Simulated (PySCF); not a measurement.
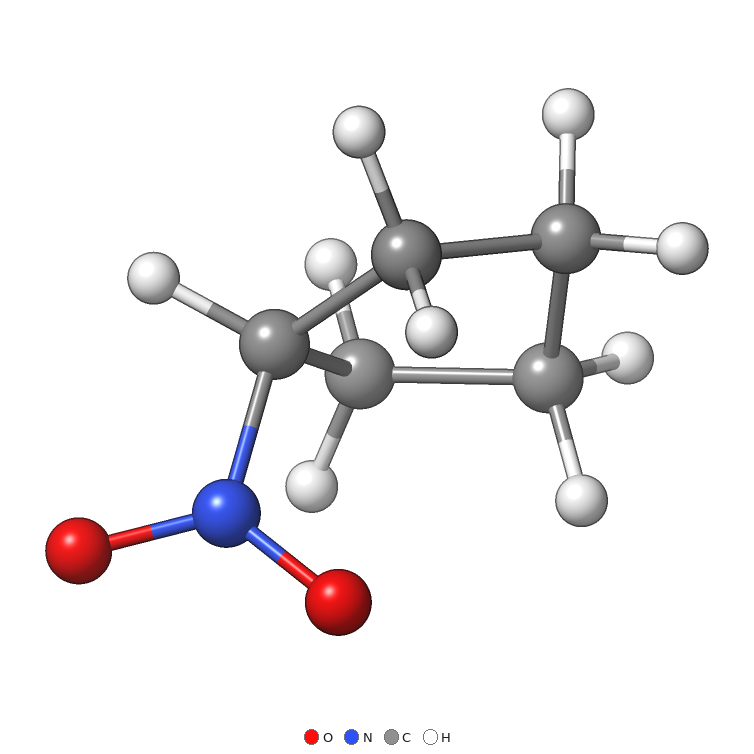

The picture shows a molecular structure as a ball-and-stick model.

Description:

Formula C5H9NO2. SMILES: `O=[N+]([O-])C1CCCC1`. Independent rings (smallest set): 1 of 5 members. The point group is C1. Coordination: 1 N trigonal planar; 5 C tetrahedral.

The parts below concern this one geometry. Atoms keep their numbers from picture to picture. Computed geometry: PBE0-D3(BJ)/def2-SVP optimisation. No frequency run is at hand to confirm it as a minimum.

**Shape**

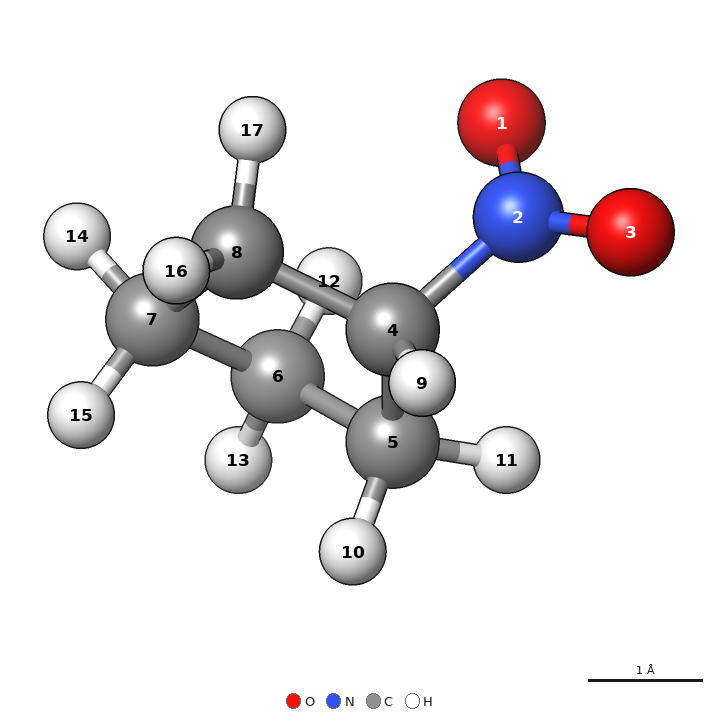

Numbered structure. No frequency run is at hand to confirm it as a minimum.

Which atoms are bonded, and how long are the bonds? Leave out bonds to hydrogen.

| bond | length (Å) | order |
| --- | --- | --- |
| O1–N2 | 1.211 | delocalised |
| N2–O3 | 1.208 | delocalised |
| N2–C4 | 1.507 | single |
| C4–C5 | 1.537 | single |
| C4–C8 | 1.538 | single |
| C5–C6 | 1.525 | single |
| C6–C7 | 1.527 | single |
| C7–C8 | 1.538 | single |

**Ring current**

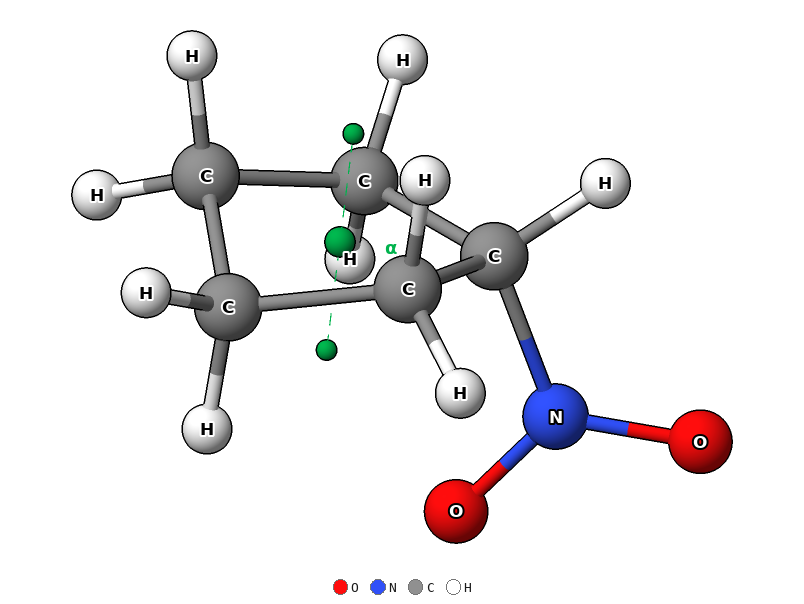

The small points mark where nucleus-independent chemical shifts (NICS) were computed: at the centre of each lettered ring and 1 Å above and below it. No frequency run is at hand to confirm it as a minimum. Method: GIAO PBE0/pcSseg-1 NMR shielding, non-relativistic, IEF-PCM chloroform (PySCF 2.14.0).

Give NICS(0), NICS(1) and the out-of-plane component NICS(1)zz for each ring (means of the two sides).

```
ring  members  NICS(0)  NICS(1)  NICS(1)zz
   α       C5     −5.1     −3.8       −5.7
```

Values in ppm.

What do the values say about the ring currents?

Ring α: weak, as in a non-aromatic ring. NICS is one index among several.

**NMR shielding**

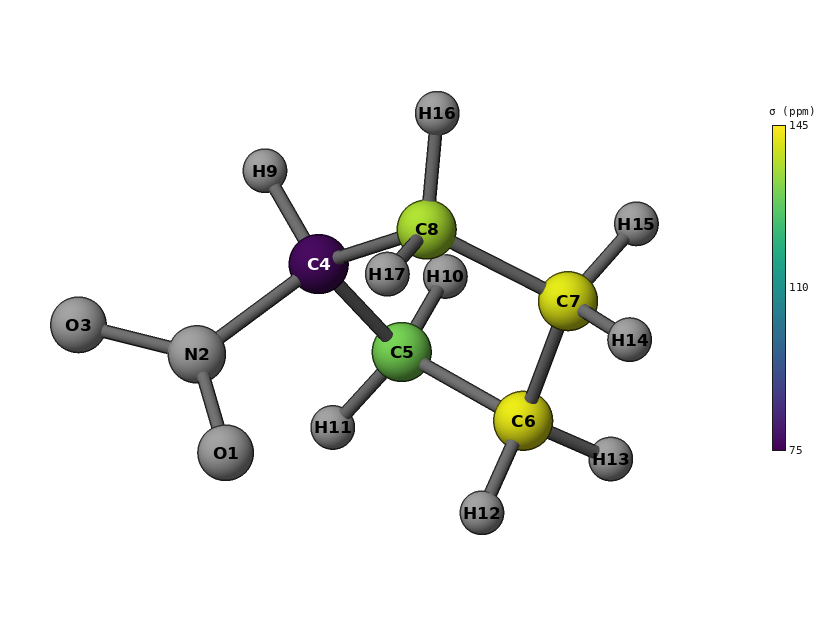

Atoms are coloured by their isotropic NMR shieldings (C only, the others grey). No frequency run is at hand to confirm it as a minimum. Level of theory: GIAO WP04/pcSseg-1 NMR shielding, non-relativistic, IEF-PCM chloroform (PySCF 2.14.0).

Which C atom is the most shielded (lowest chemical shift)?

C6 (142.1 ppm).

Which C atom is the least shielded (highest chemical shift)?

C4 (77.2 ppm).

How wide is the range of C shifts?

64.9 ppm.

Give the isotropic NMR shieldings of the C atoms atom by atom.

| atom | σ (ppm) |
| --- | --- |
| C4 | 77.2 |
| C5 | 130.4 |
| C6 | 142.1 |
| C7 | 141.4 |
| C8 | 136.1 |

**Charges**

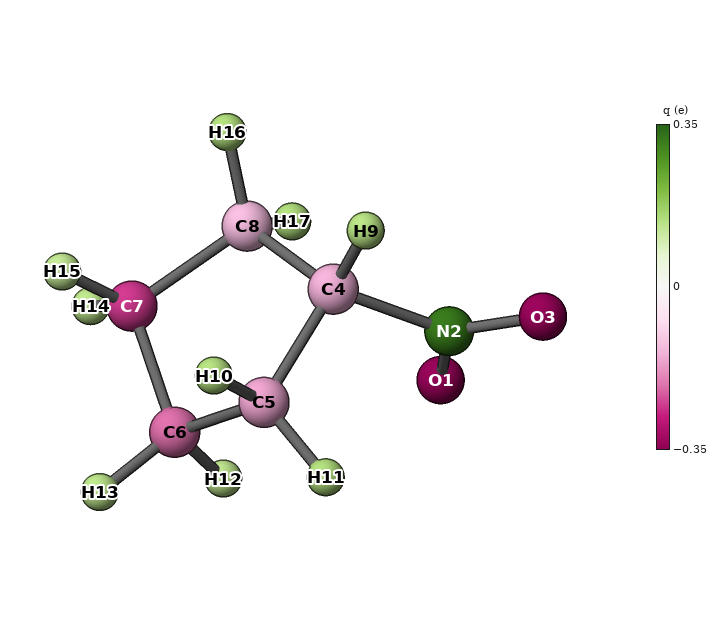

Atoms are coloured by their Mulliken charges. No frequency run is at hand to confirm it as a minimum. Properties computed with PBE0/pcSseg-1 in chloroform (IEF-PCM) (PySCF 2.14.0).

Which atom carries the highest charge (most positive or least negative)?

N2 (0.32 e).

And the lowest?

O1 (−0.34 e).

Give the Mulliken charges atom by atom.

```
atom  value (e)
  O1      −0.34
  N2       0.32
  O3      −0.33
  C4      −0.15
  C5      −0.16
  C6      −0.21
  C7      −0.26
  C8      −0.13
  H9       0.14
 H10       0.15
 H11       0.15
 H12       0.13
 H13       0.14
 H14       0.14
 H15       0.13
 H16       0.15
 H17       0.15
```

Mulliken values depend strongly on the basis set and can even reverse the polarity of a bond.

Wall times with 17 atoms in the input: WP04/pcSseg-1 NMR shielding, 21 s; PBE0/pcSseg-1 NMR shielding, 24 s; PBE0-D3(BJ)/def2-SVP geometry optimisation, 70 s. They ran on one thread of AMD EPYC 7B13. Each time covers all that its run computed. The hosts were shared with other jobs.
